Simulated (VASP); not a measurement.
## BaTiO3: excitons from the Bethe-Salpeter equation

Aim: the optical spectrum of BaTiO3 with the electron-hole interaction. The cell has space group R3m. The start is a cell from a database of measured crystal structures.

Calculated with VASP 6.6.1; r2SCAN, no spin polarisation; plane waves and PAW (Ba_sv_GW, Ti_sv_GW, O_GW), in the first sound run; inputs show where later runs differ.

## (1) Starting point

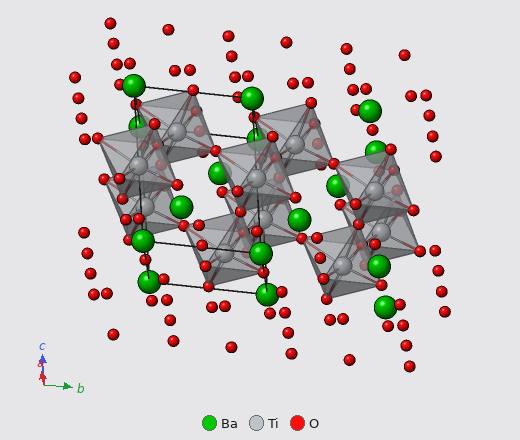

Start, viewed from a free direction; barium green, titanium light grey, oxygen red. 1×2×1 cells are drawn. This picture shows the conventional cell, with its axes. Some periodic images of atoms are drawn too.

## (2) Ground state

The orbitals come from a self-consistent r2SCAN run with a tight EDIFF and a narrow smearing. KPOINTS_OPT adds the bands along a path, which shows whether the mesh holds the band edges.

INCAR

```
SYSTEM = BaTiO3
PREC = Accurate
ENCUT = 440
EDIFF = 1E-08
NELM = 100
ISMEAR = 0
SIGMA = 0.01
LREAL = .FALSE.
ALGO = Normal
METAGGA = R2SCAN
LASPH = .TRUE.
NBANDS = 26
LORBIT = 11
LWAVE = .TRUE.
LCHARG = .FALSE.
KPAR = 8
```

POSCAR

```
BaTiO3
1.0
    2.8273666084      1.6323808724      2.3183934932
   -2.8273666084      1.6323808724      2.3183934932
    0.0000000000     -3.2647617449      2.3183934932
Ba Ti O
1 1 3
Direct
    0.0000000000      0.0000000000      0.0000000000
    0.4845000000      0.4845000000      0.4845000000
    0.5086000000      0.5086000000      0.0175000000
    0.0175000000      0.5086000000      0.5086000000
    0.5086000000      0.0175000000      0.5086000000
```

KPOINTS

```
Automatic mesh
0
Gamma
6 6 6
0 0 0
```

KPOINTS_OPT

```
Line mode
12
Line-mode
Reciprocal
  0.00000000   0.00000000   0.00000000 GAMMA
  0.50000000   0.00000000   0.00000000 L

  0.50000000   0.00000000   0.00000000 L
  0.50000000   0.49717121  -0.49717121 B1

  0.50282879   0.50000000   0.49717121 B
  0.50000000   0.50000000   0.50000000 Z

  0.50000000   0.50000000   0.50000000 Z
  0.00000000   0.00000000   0.00000000 GAMMA

  0.00000000   0.00000000   0.00000000 GAMMA
  0.49858561   0.00000000  -0.49858561 X

  0.50141439   0.49858561   0.00000000 Q
  0.50000000   0.50000000   0.00000000 F

  0.50000000   0.50000000   0.00000000 F
  0.50141439   0.50141439   0.49717121 P1

  0.50141439   0.50141439   0.49717121 P1
  0.50000000   0.50000000   0.50000000 Z

  0.50000000   0.00000000   0.00000000 L
  0.50282879   0.49858561   0.49858561 P
```

The projector-augmented-wave data sets are Ba_sv_GW, Ti_sv_GW and O_GW (PBE family, release 64).

Run with:

```bash
> mpirun -np 8 vasp_std
```

Output:

```text
[banner, memory and clock lines left out]
running    8 mpi-ranks, on    1 nodes
 distrk:  each k-point on    1 cores,    8 groups
 distr:  one band on    1 cores,    1 groups

 POSCAR found type information on POSCAR BaTiO
 POSCAR found :  3 types and       5 ions
|                                                                             |
|           W    W    AA    RRRRR   N    N  II  N    N   GGGG   !!!           |
|           W    W   A  A   R    R  NN   N  II  NN   N  G    G  !!!           |
|           W    W  A    A  R    R  N N  N  II  N N  N  G       !!!           |
|           W WW W  AAAAAA  RRRRR   N  N N  II  N  N N  G  GGG   !            |
|           WW  WW  A    A  R   R   N   NN  II  N   NN  G    G                |
|           W    W  A    A  R    R  N    N  II  N    N   GGGG   !!!           |
|                                                                             |
|     For optimal performance we recommend to set                             |
|       NCORE = 2 up to number-of-cores-per-socket                            |
|     NCORE specifies how many cores store one orbital (NPAR=cpu/NCORE).      |
|     This setting can greatly improve the performance of VASP for DFT.       |
|     The default, NCORE=1 might be grossly inefficient on modern             |
|     multi-core architectures or massively parallel machines. Do your        |
|     Unfortunately you need to use the default for GW and RPA                |
|     calculations (for HF NCORE is supported but not extensively tested      |
|     yet).                                                                   |
|                                                                             |

|                                                                             |
|               ----> ADVICE to this user running VASP <----                  |
|                                                                             |
|     You enforced a specific xc type in the INCAR file but a different       |
|     [... a line on the potential file left out ...]
|     I HOPE YOU KNOW WHAT YOU ARE DOING!                                     |
|                                                                             |

 LDA part: xc-table for (None), standard interpolation
 POSCAR, INCAR and KPOINTS ok, starting setup
 FFT: planning ... GRIDC
 FFT: planning ... GRID_SOFT
 FFT: planning ... GRID
 WAVECAR not read
 entering main loop
       N       E                     dE             d eps       ncg     rms          rms(c)
DAV:   1     0.665303348300E+03    0.66530E+03   -0.17440E+04  1712   0.155E+03
DAV:   2     0.174840325698E+02   -0.64782E+03   -0.63635E+03  2792   0.820E+02
DAV:   3    -0.100982070368E+03   -0.11847E+03   -0.11389E+03  2816   0.313E+02
DAV:   4    -0.107228693777E+03   -0.62466E+01   -0.62143E+01  2920   0.841E+01
DAV:   5    -0.107496358105E+03   -0.26766E+00   -0.26607E+00  2904   0.197E+01    0.192E+01
DAV:   6    -0.772232887262E+02    0.30273E+02   -0.49481E+01  3032   0.879E+01    0.552E+00
DAV:   7    -0.780202658274E+02   -0.79698E+00   -0.51465E+00  2944   0.280E+01    0.394E+00
DAV:   8    -0.781232640614E+02   -0.10300E+00   -0.85423E-01  3064   0.133E+01    0.160E+00
DAV:   9    -0.780952706948E+02    0.27993E-01   -0.65646E-01  3088   0.971E+00    0.108E+00
DAV:  10    -0.780759874420E+02    0.19283E-01   -0.62411E-02  2976   0.368E+00    0.407E-01
DAV:  11    -0.780771106860E+02   -0.11232E-02   -0.46561E-02  2944   0.306E+00    0.362E-01
DAV:  12    -0.780747835729E+02    0.23271E-02   -0.69277E-03  3000   0.125E+00    0.106E-01
DAV:  13    -0.780747939413E+02   -0.10368E-04   -0.31468E-03  3056   0.720E-01    0.834E-02
DAV:  14    -0.780747049247E+02    0.89017E-04   -0.31091E-04  2968   0.255E-01    0.259E-02
DAV:  15    -0.780747001419E+02    0.47828E-05   -0.59764E-05  3032   0.821E-02    0.484E-03
DAV:  16    -0.780747007167E+02   -0.57481E-06   -0.34415E-06  2904   0.248E-02    0.342E-03
DAV:  17    -0.780747000535E+02    0.66321E-06   -0.56014E-07  3016   0.114E-02    0.199E-03
DAV:  18    -0.780746998410E+02    0.21255E-06   -0.13619E-07  2656   0.433E-03    0.121E-03
DAV:  19    -0.780746997548E+02    0.86141E-07   -0.31235E-08  1800   0.241E-03    0.502E-04
DAV:  20    -0.780746997296E+02    0.25240E-07   -0.63684E-08  2432   0.253E-03    0.193E-04
DAV:  21    -0.780746997262E+02    0.33774E-08   -0.43369E-09  1792   0.138E-03
   1 F= -.78074700E+02 E0= -.78074700E+02  d E =-.666367E-80
 Start KPOINTS_OPT (optional k-point list driver)
k-point batch [1-32\108]
       N       E                     dE             ncg
DAV:   1     0.135006339784E+05   -0.17194E+05     1664
DAV:   2    -0.772340969317E+04   -0.21224E+05     2696
DAV:   3    -0.114872764756E+05   -0.37639E+04     2818
DAV:   4    -0.117707361079E+05   -0.28346E+03     3040
DAV:   5    -0.117872940238E+05   -0.16558E+02     2888
DAV:   6    -0.117883204794E+05   -0.10265E+01     3040
DAV:   7    -0.117883925299E+05   -0.72050E-01     2848
DAV:   8    -0.117883984548E+05   -0.59250E-02     2992
DAV:   9    -0.117883989427E+05   -0.48785E-03     2904
DAV:  10    -0.117883989870E+05   -0.44295E-04     2936
DAV:  11    -0.117883989914E+05   -0.44061E-05     2360
DAV:  12    -0.117883989917E+05   -0.33636E-06     1960
DAV:  13    -0.117883989917E+05   -0.34299E-07     1816
DAV:  14    -0.117883989918E+05   -0.27194E-08     1792
[...]
k-point batch [97-108\108]
       N       E                     dE             ncg
DAV:   1     0.329659793311E+05   -0.88302E+04      624
DAV:   2     0.251456615563E+05   -0.78203E+04      992
DAV:   3     0.237394818344E+05   -0.14062E+04     1042
DAV:   4     0.236449665409E+05   -0.94515E+02     1136
DAV:   5     0.236403512579E+05   -0.46153E+01     1080
DAV:   6     0.236400982829E+05   -0.25298E+00     1128
DAV:   7     0.236400865112E+05   -0.11772E-01     1056
DAV:   8     0.236400855737E+05   -0.93753E-03     1104
DAV:   9     0.236400855322E+05   -0.41467E-04     1088
DAV:  10     0.236400855287E+05   -0.34591E-05     1120
DAV:  11     0.236400855286E+05   -0.15657E-06      832
DAV:  12     0.236400855286E+05   -0.14708E-07      720
DAV:  13     0.236400855286E+05   -0.16953E-08      672
 writing wavefunctions
```

The job ended after 55 s (8 MPI ranks of Intel Xeon 6975P-C (Granite Rapids), shared host; peak memory 1.9 GiB; 6.3 min of CPU time).

The logs omit lines about the potential files and the build; timing stands in the text.

OUTCAR, selected parts (step 2):

```text
ion  position               nearest neighbor table
   1  0.000  0.000  0.000-
   2  0.484  0.484  0.484-   4 1.87   5 1.87   3 1.87   5 2.14   4 2.14   3 2.14
   3  0.509  0.509  0.017-   2 1.87   2 2.14
   4  0.017  0.509  0.509-   2 1.87   2 2.14
   5  0.509  0.017  0.509-   2 1.87   2 2.14

  LATTYP: Found a trigonal (rhomboedric) cell.
 ALAT       =     4.0042000000
 COS(alpha) =     0.0028448828

 Subroutine GETGRP returns: Found  6 space group operations
 (whereof  6 operations were pure point group operations)

The static configuration has the point symmetry C_3v.

 Found     32 irreducible k-points:

   k-points           NKPTS =     32   k-points in BZ     NKDIM =     32   number of bands    NBANDS=     26

   dimension x,y,z NGX =    28 NGY =   28 NGZ =   28
   dimension x,y,z NGXF=    56 NGYF=   56 NGZF=   56

   ENCUT  =  440.0 eV  32.34 Ry    5.69 a.u.   6.85  6.85  6.85*2*pi/ulx,y,z

   NELECT =      40.0000    total number of electrons

 k-points in reciprocal lattice and weights: Automatic mesh
   0.00000000  0.00000000  0.00000000       0.005
   0.16666667  0.00000000 -0.00000000       0.028
   0.33333333  0.00000000  0.00000000       0.028
   0.50000000  0.00000000  0.00000000       0.014
   0.16666667  0.16666667 -0.00000000       0.028
   0.33333333  0.16666667  0.00000000       0.056
   0.50000000  0.16666667 -0.00000000       0.056
  -0.33333333  0.16666667  0.00000000       0.056
  -0.16666667  0.16666667  0.00000000       0.028
[...]
-0.33333333  0.50000000  0.33333333       0.028
   0.50000000  0.50000000  0.50000000       0.005

 average (electrostatic) potential at core
       1 -84.3260       2-103.7188       3 -71.7883       4 -71.7883       5 -71.7883

 E-fermi :   5.1535

 k-point     1 :       0.0000    0.0000    0.0000
  band No.  band energies     occupation
    ...
     16       3.6774      2.00000
     17       3.9066      2.00000
     18       4.5326      2.00000
     19       4.6465      2.00000
     20       4.6465      2.00000
     21       7.8141      0.00000
     22       7.8141      0.00000
     23       7.9508      0.00000
     24       9.8799      0.00000
     25       9.9044      0.00000
    ...

 k-point     2 :       0.1667    0.0000   -0.0000
  band No.  band energies     occupation
    ...
     16       3.4519      2.00000
     17       3.7551      2.00000
     18       4.1137      2.00000
     19       4.5230      2.00000
     20       4.5564      2.00000
     21       7.8582      0.00000
     22       8.1704      0.00000
     23       8.2046      0.00000
     24       9.8770      0.00000
     25      10.5566      0.00000
    ...

 k-point     3 :       0.3333    0.0000    0.0000
  band No.  band energies     occupation
    ...
     16       3.1373      2.00000
     17       3.4764      2.00000
     18       3.5888      2.00000
     19       4.2258      2.00000
     20       4.2947      2.00000
     21       7.9277      0.00000
     22       8.8320      0.00000
     23       8.9333      0.00000
     24       9.8643      0.00000
     25      11.3852      0.00000
    ...

  Total       -0.5227750     -0.5227750     -0.5344165      0.0000000      0.0000000      0.0000000
  in kB      -13.0461801    -13.0461801    -13.3367014      0.0000000      0.0000000      0.0000000
  external PRESSURE =     -13.1430205 kB  Pullay stress =       0.0000000 kB

  energy-cutoff  :      440.00
  volume of cell :       64.20
      direct lattice vectors                 reciprocal lattice vectors
     2.827366608  1.632380872  2.318393493     0.176843002  0.102100355  0.143777721
    -2.827366608  1.632380872  2.318393493    -0.176843002  0.102100355  0.143777721
     0.000000000 -3.264761745  2.318393493     0.000000000 -0.204200710  0.143777721

 POSITION                                       TOTAL-FORCE (eV/Angst)
 -----------------------------------------------------------------------------------
      0.00000      0.00000      0.00000         0.000000      0.000000     -0.135680
      0.00000     -0.00000      3.36978         0.000000     -0.000000      0.094437
      0.00000      1.60332      2.39884         0.000000      0.030632      0.013748
     -1.38852     -0.80166      2.39884        -0.026528     -0.015316      0.013748
      1.38852     -0.80166      2.39884         0.026528     -0.015316      0.013748
 -----------------------------------------------------------------------------------
    total drift:                                0.000000     -0.000001      0.000838

  FREE ENERGIE OF THE ION-ELECTRON SYSTEM (eV)
  ---------------------------------------------------
  free  energy   TOTEN  =       -78.0746997262 eV

  energy  without entropy=      -78.0746997262  energy(sigma->0) =      -78.07469973

 total charge
# of ion       s       p       d       f       tot
--------------------------------------------------
    1        1.957   4.614   0.112   0.024   6.707
    2        2.218   6.117   1.413   0.041   9.789
    3        1.553   3.465   0.000   0.000   5.018
    4        1.553   3.465   0.000   0.000   5.018
    5        1.553   3.465   0.000   0.000   5.018
--------------------------------------------------
tot          8.833  21.127   1.525   0.065  31.549

[... 3 further parts left out ...]
```

The PAW data sets were made with PBE, which is usual practice but a small mismatch for other functionals.

Numbers from this step:

```yaml
free_energy_toten: -78.0747 eV
fermi_energy: 5.154 eV
pressure: -1.314 GPa
least_gap_on_mesh_and_path: 2.792 eV
least_direct_gap_on_mesh_and_path: 3.138 eV
```

The highest empty bands on the path are converged less tightly, to about 0.1 eV. Electronic bands along the path, in eV, zero at the valence-band top; v1 is the highest filled band, c1 the lowest empty one:

```csv
point,v4,v3,v2,v1,c1,c2,c3,c4
Γ,-1.11,-0.49,-0.38,-0.38,2.79,2.79,2.93,4.86
L,-1.65,-1.59,-0.95,-0.83,2.94,4.17,4.27,4.82
B1,-2.30,-0.01,-0.01,0.00,4.73,4.89,4.89,7.35
jump to B,-2.30,-0.01,-0.01,0.00,4.73,4.89,4.89,7.35
Z,-2.30,-0.01,-0.01,0.00,4.73,4.89,4.89,7.35
Γ,-1.11,-0.49,-0.38,-0.38,2.79,2.79,2.93,4.86
X,-1.65,-0.87,-0.83,-0.05,4.26,4.26,4.62,5.48
jump to Q,-1.65,-0.87,-0.83,-0.05,4.26,4.26,4.62,5.48
F,-1.65,-0.87,-0.83,-0.05,4.26,4.26,4.62,5.48
P1,-2.30,-0.01,-0.01,0.00,4.73,4.89,4.89,7.35
Z,-2.30,-0.01,-0.01,0.00,4.73,4.89,4.89,7.35
jump to L,-1.65,-1.59,-0.95,-0.83,2.94,4.17,4.27,4.82
P,-2.30,-0.01,-0.01,0.00,4.73,4.89,4.89,7.35
```

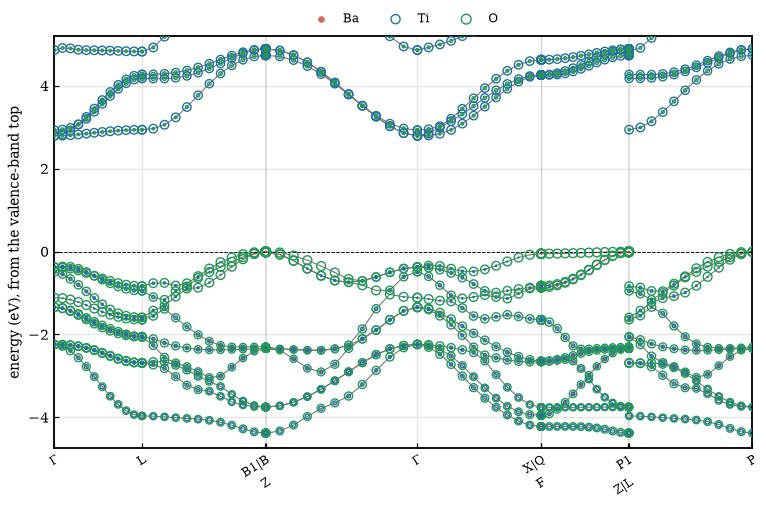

Electronic bands along the path; dots are coloured as in the legend, and their area grows with the weight.

The cell has a gap of 2.79 eV on mesh and path. Spin-orbit coupling is left out, which can shift or reorder these edges. Forces of up to 0.14 eV/Å remain in these settings.

## (3) Empty bands

The next step needs empty bands that the ground-state run didn't converge, so the Hamiltonian is diagonalised exactly for NBANDS bands, in a single step. LOPTICS writes the k-derivatives of the orbitals (WAVEDER), which give the long-wavelength limit of the screening.

INCAR

```
SYSTEM = BaTiO3
PREC = Accurate
ENCUT = 440
ISMEAR = 0
SIGMA = 0.01
LREAL = .FALSE.
METAGGA = R2SCAN
LASPH = .TRUE.
NBANDS = 152
ALGO = Exact
NELM = 1
LWAVE = .TRUE.
LCHARG = .FALSE.
LOPTICS = .TRUE.
NEDOS = 1000
CSHIFT = 0.1
```

POSCAR is that of step 2.

KPOINTS is that of step 2.

Run with:

```bash
> mpirun -np 8 vasp_std
```

Output:

```text
[banner, memory and clock lines left out]
running    8 mpi-ranks, on    1 nodes
 distrk:  each k-point on    8 cores,    1 groups
 distr:  one band on    1 cores,    8 groups

 POSCAR found type information on POSCAR BaTiO
 POSCAR found :  3 types and       5 ions
 [... a notice as in an earlier step ...]

 [... a notice as in an earlier step ...]

 LDA part: xc-table for (None), standard interpolation
 found WAVECAR, reading the header
  number of bands has changed, file:    26 present:   152
  trying to continue reading WAVECAR, but it might fail
 POSCAR, INCAR and KPOINTS ok, starting setup
 FFT: planning ... GRIDC
 FFT: planning ... GRID_SOFT
 FFT: planning ... GRID
 reading WAVECAR
 random initialization beyond band           26
 the WAVECAR file was read successfully
 initial charge from wavefunction
 entering main loop
       N       E                     dE             d eps       ncg     rms          rms(c)
DIA:   1    -0.780746997477E+02   -0.78075E+02    0.00000E+00     0   0.000E+00
   1 F= -.78074700E+02 E0= -.78074700E+02  d E =-.177161E-23
 writing wavefunctions
 optical routines
 imaginary and real dielectric function
 direction            1
 direction            2
 direction            3
```

Run time: 29 s. Hardware: 8 MPI ranks; peak memory 2.7 GiB.

Parts of OUTCAR (step 3):

```text
The static configuration has the point symmetry C_3v.

 Found     32 irreducible k-points:

   k-points           NKPTS =     32   k-points in BZ     NKDIM =     32   number of bands    NBANDS=    152

   NELECT =      40.0000    total number of electrons

 E-fermi :   5.0880

 k-point     1 :       0.0000    0.0000    0.0000
  band No.  band energies     occupation
    ...
     16       3.6774      2.00000
     17       3.9066      2.00000
     18       4.5326      2.00000
     19       4.6464      2.00000
     20       4.6464      2.00000
     21       7.8141      0.00000
     22       7.8141      0.00000
     23       7.9507      0.00000
     24       9.8798      0.00000
     25       9.8798      0.00000
    ...

 k-point     2 :       0.1667    0.0000   -0.0000
  band No.  band energies     occupation
    ...
     16       3.4518      2.00000
     17       3.7551      2.00000
     18       4.1137      2.00000
     19       4.5230      2.00000
     20       4.5564      2.00000
     21       7.8582      0.00000
     22       8.1704      0.00000
     23       8.2045      0.00000
     24       9.8769      0.00000
     25      10.5220      0.00000
    ...

  Total       -0.5218344     -0.5218344     -0.5334406      0.0000000      0.0000000     -0.0000000
  in kB      -13.0227061    -13.0227061    -13.3123473      0.0000000      0.0000000     -0.0000000
  external PRESSURE =     -13.1192532 kB  Pullay stress =       0.0000000 kB

 POSITION                                       TOTAL-FORCE (eV/Angst)
 -----------------------------------------------------------------------------------
      0.00000      0.00000      0.00000        -0.000000      0.000000     -0.135677
      0.00000     -0.00000      3.36978        -0.000000     -0.000000      0.094372
      0.00000      1.60332      2.39884        -0.000000      0.030610      0.013768
     -1.38852     -0.80166      2.39884        -0.026509     -0.015305      0.013768
      1.38852     -0.80166      2.39884         0.026509     -0.015305      0.013768
 -----------------------------------------------------------------------------------
    total drift:                               -0.000000     -0.000001      0.000782

  FREE ENERGIE OF THE ION-ELECTRON SYSTEM (eV)
  ---------------------------------------------------
  free  energy   TOTEN  =       -78.0746997477 eV

  energy  without entropy=      -78.0746997477  energy(sigma->0) =      -78.07469975

 plasma frequency squared (from intraband transitions) (eV^2)
  --------------------------------------------------------------------------------------
       0.000       0.000       0.000
       0.000       0.000      -0.000
       0.000      -0.000       0.000

[... 7 parts as in an earlier step ...]

[... 5 further parts left out ...]
```

WAVECAR now holds 152 bands for 40 electrons. Its independent-particle dielectric tensor has xx, yy, zz = 5.6, 5.6, 5.3 on this mesh, which isn't tested for convergence in mesh or bands and lacks local fields.

(Part 1 of 3 ends here.)

[Lines on the potential files, build, host, timing and source positions are cut from VASP's logs without a mark.]

[Logs are printed without paths, hosts, clocks, repeated set-up lines and the standing remarks that a program may print on its own settings, such as how far it seeks lower states.]

[Hosts, paths, dates, database ids (printed as entryN), source tags and the programs' standing remarks are cut or masked in the printed files.]

[Pressures printed for these runs are not shown converged in the cutoff: they can be off by several GPa and have the wrong sign.]

[In band tables of VASP the shares of atoms and orbitals are scaled to a sum of 1 inside the atoms' spheres.]
